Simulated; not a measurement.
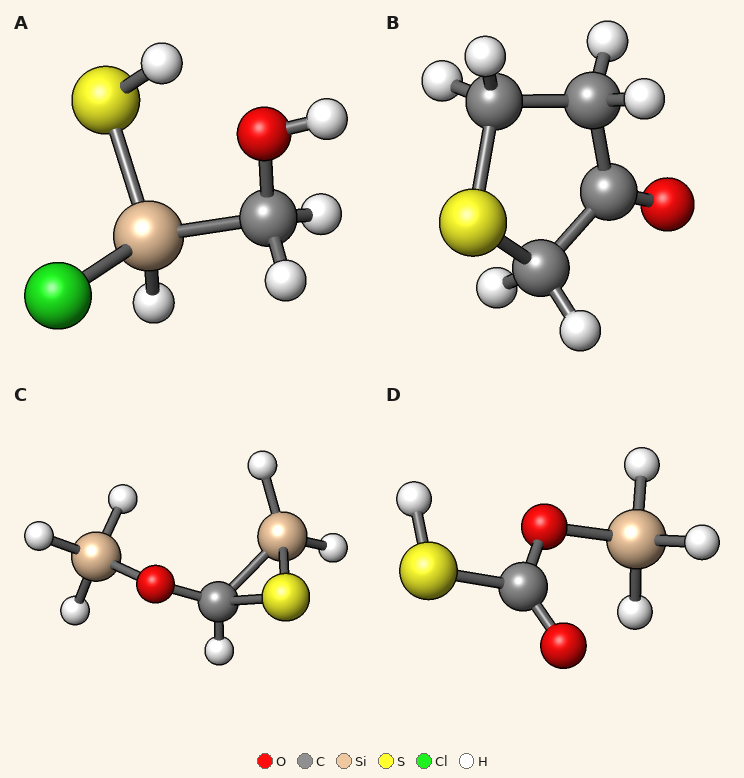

Figure made from data computed with an electronic-structure code.

> Match each picture to its SMILES.
(1) O=C(S)O[SiH3]
(2) OC[Si@H](S)Cl
(3) O=C1CCSC1
(4) [SiH3]O[C@H]1[SiH2]S1

A is (2), B is (3), C is (4), D is (1).

Cost: 4 timed runs behind this (inputs of 9 to 12 atoms) needed 8.5 to 26 s of wall time each, on 4 threads of various Arm Neoverse and Intel Xeon processors. The hosts were shared, so the times are rough. The program was a development build.
